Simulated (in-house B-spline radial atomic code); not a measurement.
System: Am¹⁰⁺ (Z = 95, 85 electrons), configuration [Xe] 4f14 5d10 5f3 6s2 6p2 (high spin). All numbers are computed, not measured: non-relativistic TPSSh, spin-polarised, spherical density, exact exchange averaged over the configuration, point nucleus, basis-set limit (an in-house B-spline radial code).

Wanted: the electron density ρ(r) on a logarithmic scale.

The density falls from 600000 electrons/bohr³ at the inner end (r = 0.00021 bohr) to 0.001 at r = 2.77 bohr, a common measure of the size of an atom or ion. At the nucleus d ln ρ/dr is −190 per bohr, near the cusp value −2Z = −190. The steps in the slope mark the shells; the radial density has its minima at 0.020, 0.081, 0.21 and 0.59 bohr.

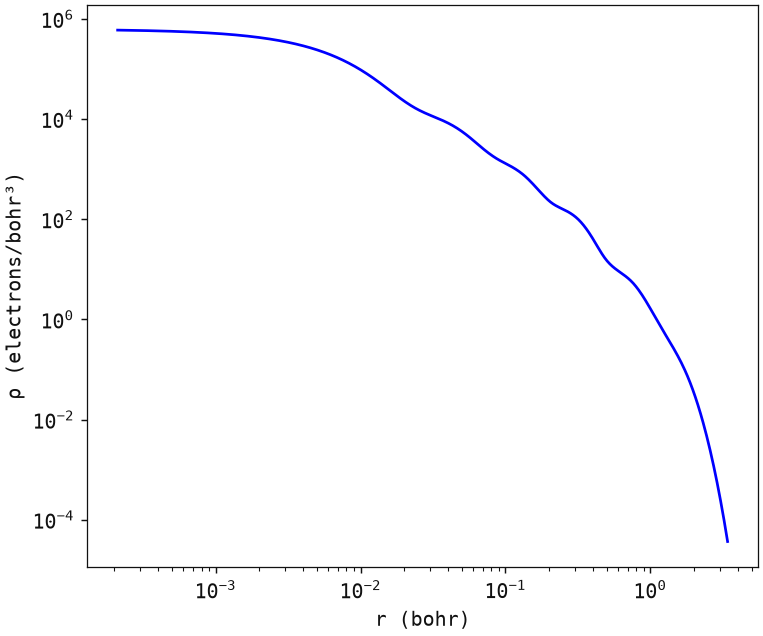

Run time: the run behind this took 1.1 s of wall time on one thread (processor not recorded).
